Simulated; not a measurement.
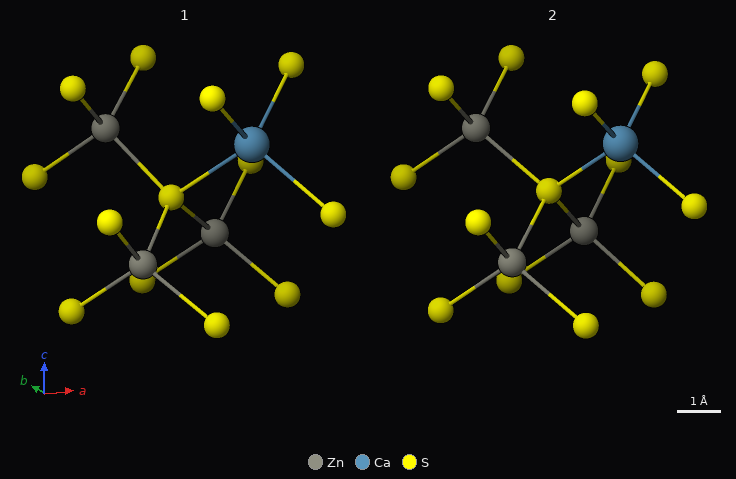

Two geometries of a defect cell of composition Zn₃₁CaS₃₂ (cell charge +1), drawn at one scale. One is the start of a relaxation, the other its converged end. A ball-and-stick model of the atoms within 4.2 Å of the atom that moves most (axes of the cell of the calculation (origin shifted)), seen slightly off an axis.

These are results of DFT, PBEsol, PAW, plane waves, not measurements. Set-up: plane-wave cutoff 420 eV; k-point mesh 1 × 1 × 1; mesh shifted by (0.25, 0.25, 0.25); collinear spin; atoms relaxed in a fixed cell; force threshold 0.03 eV/Å; at most 80 steps.

Which of the two is the end point?

Answer. Structure 1 is the relaxed one. After 4 geometry steps the energy has fallen by 2.168 eV per cell of the calculation. Largest force component: 2.5 eV/Å at the start, 0.021 eV/Å at the end. The largest moves, 0.31 Å, are those of S atoms. By element the largest moves are S 0.31 Å, Zn 0.09 Å, Ca 0.03 Å. The cell doesn't change. Among the contacts that change: Ca–S 2.282 → 2.602 Å, Ca–S 2.297 → 2.607 Å, Ca–S 2.321 → 2.603 Å, Ca–S 2.351 → 2.602 Å. Bond angles that change, for instance: S–Zn–S 109.4° → 102.8°, S–Zn–S 109.7° → 103.2°, Zn–S–Ca 109.3° → 103.2°. The run may lie on a higher electronic state than the lowest, so the end point isn't shown to be the ground-state structure. Cost: 5.3 s on 1 × NVIDIA GB200 with 8 threads of Arm Neoverse-V2, peak memory 2 GiB.

Limits of the set-up: the cell is charged, on a uniform background, and energies carry no finite-size correction.
